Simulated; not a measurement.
## Electronic structure of RbLuSe₂ in real space

Input file:

```
crystal:
  lattice:
    - [2.102622572, 1.2139497079, 8.5446376079]
    - [-2.102622572, 1.2139497079, 8.5446376079]
    - [0.0, -2.4278994158, 8.5446376079]
  atoms:
    - { symbol: Rb, position: [0.5, 0.5, 0.5] }
    - { symbol: Lu, position: [0.0, 0.0, 0.0] }
    - { symbol: Se, position: [0.2691517632, 0.2691517632, 0.2691517632] }
    - { symbol: Se, position: [0.7308482368, 0.7308482368, 0.7308482368] }
basis:
  ecutwfc: 420
kpoints:
  mp_grid: { grid: [9, 9, 9] }
hamiltonian:
  xc: pbe
scf:
  occupations: { method: gaussian, width: 0.05 }
output:
  forces: true
  stress: true
  eigenvalues: true
  write_density: true
  write_potential: true
  elf: true
  volumetric_format: npy
```

Run with:

```sh
dft run input.yaml --threads 4 --pin off --max-ram 10240MiB --backend cpu --events-out ev --progress --plain --runs-dir out
```

Below, planes, directions and counts refer to the conventional cell (a = 4.21 Å, b = 4.21 Å, c = 25.63 Å, α = 90.00°, β = 90.00°, γ = 120.00°).

Space group R-3m; a generated structure, not necessarily the stable one; built by placing these elements on a known structure type; not relaxed (largest force 0.5 eV/Å); computed pressure about −3 GPa in this cell.

Method: DFT PBE, scalar-relativistic, plane waves, PAW.

Core electrons are frozen (PAW), and the valence fields are smoothed inside the atomic spheres.

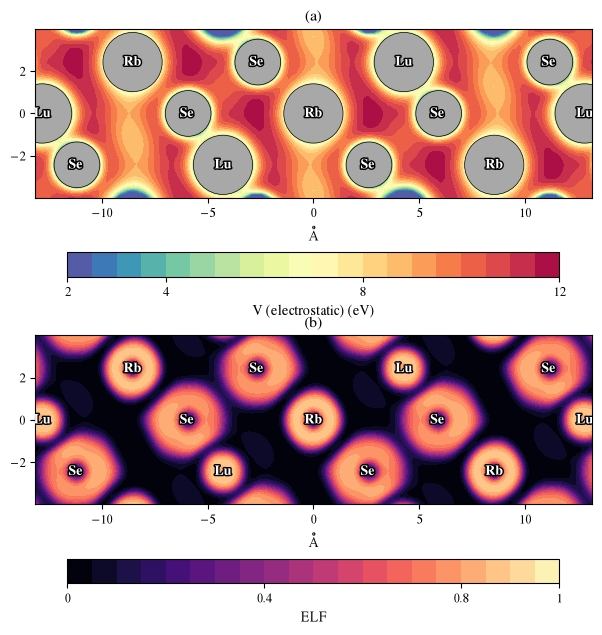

Figure 1. (a) electrostatic potential energy of an electron; (b) ELF on the (110) plane of the conventional cell. Grey discs cover the atomic cores in the potential map.

Read the bonding off the picture.

Answer.
- The section cuts through Rb, Lu and Se sites.
- Lu–Se (2.93 Å): the ELF is about 0.40 at the midpoint.
- Rb–Se (3.58 Å): the ELF is about 0.10 at the midpoint: a largely ionic contact.
- The features right at Rb and Lu lie inside the PAW spheres, where the map follows smoothed inner orbitals and isn't to be read closely.
- Outside the cores the potential energy rises away from the atoms and is highest about 2.4 Å from the nearest atoms; its zero is arbitrary.

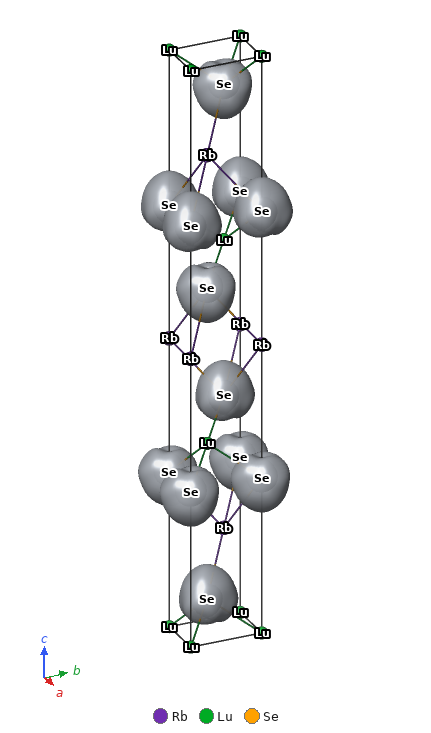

Figure 2. Isosurface of the ELF at 0.75 (grey), seen slightly off an axis. Only the valence region is drawn (cores and ρ < 0.01 e/Å³ removed). Sticks mark near contacts.

Where are the electrons localised?

Answer. At this value the surface marks out six regions wrapped around Se (the valence shell of each), counted in one cell of 12 atoms. Any copies at cell faces, edges or corners count once.

Metal or insulator at this level of theory?

Answer. It is gapped, with a Kohn–Sham gap of 1.9 eV on the k-point mesh (the band edges may lie off the mesh, which would make the gap smaller).

Timing: the PBE single point behind this (4 atoms in its input) took 11 s (wall time) on 4 threads of Intel Xeon Platinum 8259CL (Skylake/Cascade Lake), with a peak memory of 0.74 GiB. The host was shared, and the program was a development build.
